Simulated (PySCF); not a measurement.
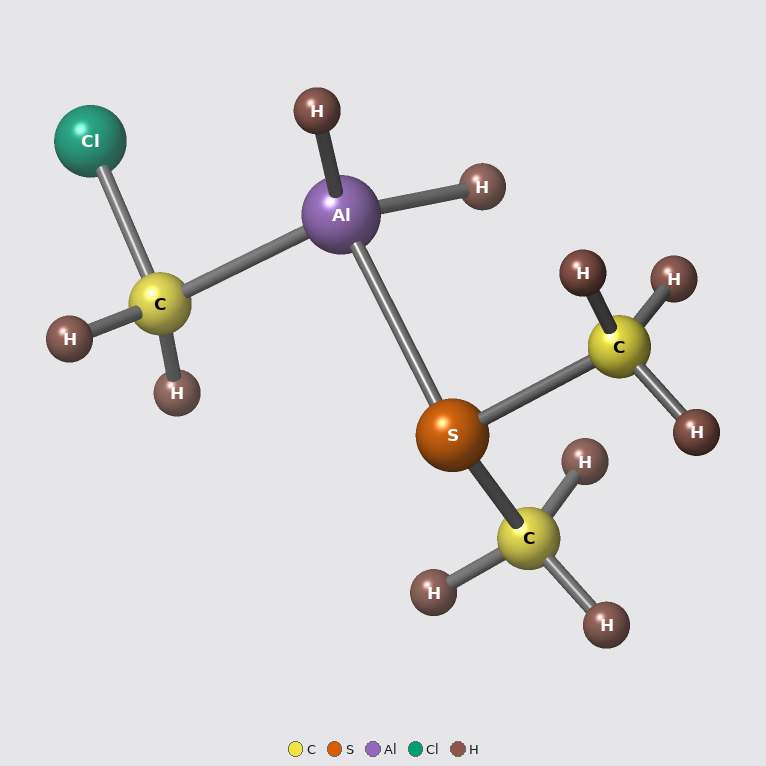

Simulated data, not a measurement (program: PySCF).

The picture shows a molecular structure as a ball-and-stick model.

Description:

Formula C₃H₁₀AlClS. Its SMILES string is `C[S+](C)[AlH2-][CH2]Cl`. Among its groups: C–Cl bond. The point group is C1. Coordination, clear cases only: 3 C tetrahedral; 1 S trigonal pyramidal.

Timing: the PBE0-D3(BJ)/def2-SVP geometry optimisation behind this (16 atoms in its input) took 2.6 min on one thread (processor not recorded).
